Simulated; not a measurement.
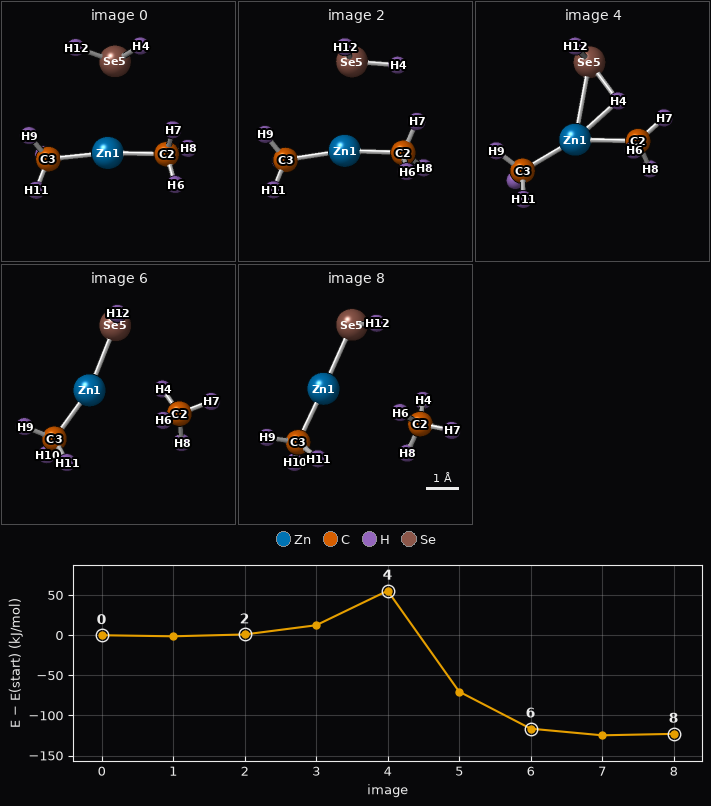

A search for the minimum-energy path of C2H8SeZn, made up of C₂H₆Zn and H₂Se by the nudged elastic band. Images are numbered from 0 (start) to 8 (end). A ball-and-stick model, seen at a tilt.

These are results of RKS r2SCAN-D4/def2-SVP, not measurements. Set-up: 7 movable images; climbing image.

> Read off the barrier and say what moves.

The energy climbs by 55.4 kJ/mol to image 4 and then falls by 178.3 kJ/mol, so the end point sits at −122.9 kJ/mol. Image 7 lies below both ends, at −124.7 kJ/mol, so an end isn't at the bottom of its valley. Breaking: H4–Se5 (1.47 → 1.73 at the top → 3.51 Å), Zn1–C2 (1.95 → 2.09 at the top → 3.56 Å). Forming: C2–H4 (3.59 → 1.61 at the top → 1.09 Å), Zn1–Se5 (3.16 → 2.67 at the top → 2.30 Å). The band converged in 18 iterations. The largest component of the band force went from 4.1 to 0.036 eV/Å. The climbing image converged on the top of the path. The largest force component is 0.47 eV/Å at the start and 0.43 eV/Å at the end; unless such forces sit on atoms held in place, that end is no minimum, and the barrier measured from it can be far off.

Limits of the set-up: the start holds two separate molecules, 3.2 Å apart at their closest, whose relative position is a soft coordinate.

Cost: the run behind this (12 atoms in its input) needed 5.7 min of wall time on 4 threads of AMD EPYC 7R13. Command: `dft run in.yaml --threads 4 --pin off --events-out ev --progress --plain --max-ram 41984MiB --backend cpu`. The host was shared with other jobs. The program was a development build.
